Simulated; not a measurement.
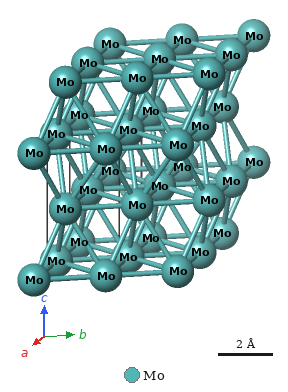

This is the input geometry for a relaxation of solid Mo (built on the hcp type). Style: ball-and-stick. Shown: the cell of the calculation, repeated 3 × 3 × 2 with one cell outlined, slightly off an axis.

All numbers below come from DFT PBE, spin-orbit coupling, plane waves, PAW.

The input:
```yaml
crystal:
  lattice:
    - [2.749474678, 0.0, 0.0]
    - [-1.374737339, 2.3811149182, 0.0]
    - [0.0, 0.0, 4.9232221395]
  atoms:
    - { symbol: Mo, position: [0.3333333333, 0.6666666667, 0.75] }
    - { symbol: Mo, position: [0.6666666667, 0.3333333333, 0.25] }
basis:
  ecutwfc: 600
  ecutrho_ratio: 5
kpoints:
  mp_grid: { grid: [18, 18, 8] }
hamiltonian:
  xc: pbe
scf:
  occupations: { method: gaussian, width: 0.05 }
output:
  forces: true
  stress: true
  eigenvalues: true
  populations: true
magnetization:
  noncollinear: true
  spin_orbit: true
relax:
  f_tol: 0.02
  max_steps: 40
  cell: { stress_tol: 0.2, fix: [volume] }
```

**Where does the relaxation end?**

The energy falls by 0.4 meV per atom in 2 accepted moves (3 points after the start). All forces vanish by symmetry, so only the cell relaxes. Pressure: 0.41 GPa at the start and 0.20 GPa at the end. At 1 point the geometry stayed and the basis and grid were re-selected for the new cell (energy shift of less than 0.05 meV per atom at most each time). No atom moves by more than 0.005 Å relative to the cell. The drawn cell changes at constant volume: a = b 2.749 → 2.755 Å (+0.2 %), c 4.923 → 4.902 Å (−0.4 %). Near-neighbour distances that change, for instance: Mo1–Mo2 2.929 → 2.922 Å, Mo1–Mo1 2.749 → 2.755 Å. The space group stays P6_3/mmc (No. 194).

Step by step:

```csv
step,"E − E(0), meV/atom","pressure, GPa",note
0,0.00,0.41,
1,-0.26,0.09,
2,-0.35,0.20,
3,-0.35,0.20,"same geometry, new basis"
```

Final geometry:

```
CELL_PARAMETERS angstrom
2.75549 0.00000 0.00000
-1.37775 2.38633 0.00000
0.00000 0.00000 4.90174
ATOMIC_POSITIONS crystal
Mo 0.33333 0.66667 0.75000
Mo 0.66667 0.33333 0.25000
```

Run time: the PBE fixed-volume relaxation with spin-orbit coupling behind this (2 atoms in its input) took 91 s on 4 threads (processor not recorded). The program was a development build.
